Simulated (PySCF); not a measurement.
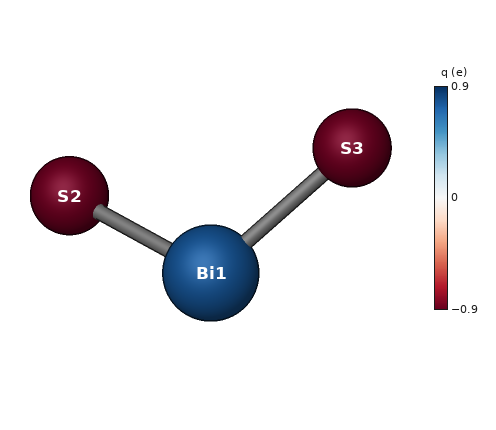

Atoms are coloured by their atomic polar tensor charges. Charge −1, singlet. The computed structure is the end point of a PBE0/def2-TZVPD with core potentials optimisation. Method: RKS-based PBE0, Bi def2-TZVPD with ECP60, S def2-TZVPD; scalar-relativistic core potentials; density fitting (PySCF 2.14.0).

List the atomic polar tensor charges.

```csv
atom,value (e)
Bi1,0.78
S2,−0.89
S3,−0.89
```

Run time: the PySCF run behind this (3 atoms in its input) took 24 s (wall time) on 4 threads (processor not recorded).
